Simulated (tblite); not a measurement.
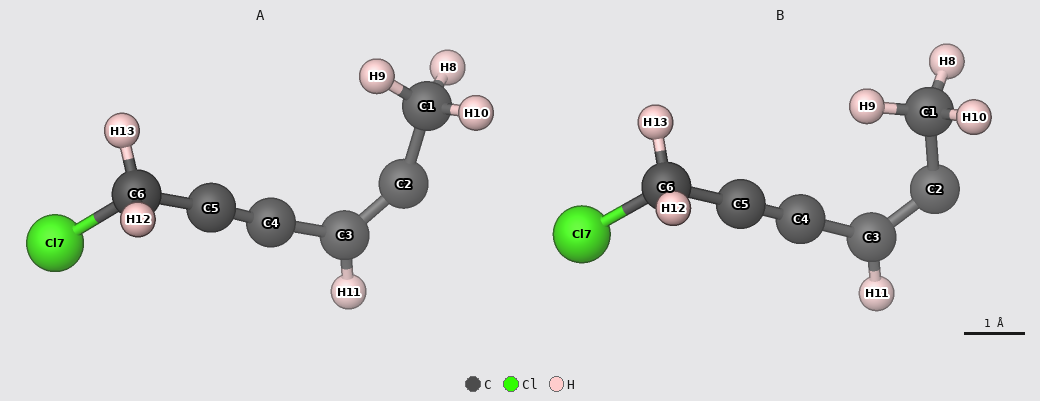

Two geometries of C$_{6}$H$_{6}$Cl (multiplicity 2), drawn at one scale. One is the start of a relaxation, the other its converged end. A ball-and-stick model, seen at a tilt.

Computed with tblite, GFN2-xTB geometry optimisation, gas phase. 

### Which of the two is the end point?

Structure A is the relaxed one. The energy falls by 49.2 kJ/mol in 68 geometry steps. H9 moves most after the best rigid fit: 0.71 Å. By element the largest moves are H 0.71 Å, C 0.32 Å, Cl 0.20 Å. Among the contacts that change: C1–C2 1.496 → 1.451 Å, C1–H10 1.116 → 1.091 Å, C2–C3 1.330 → 1.307 Å, C5–C6 1.456 → 1.438 Å. Among the angles between lasting bonds that change: C1–C2–C3 116.0° → 142.5°, C2–C3–H11 115.1° → 121.8°, C4–C3–H11 120.3° → 114.8°. The run took 0.4 s on 1 thread of Arm Neoverse V1, on a shared host.
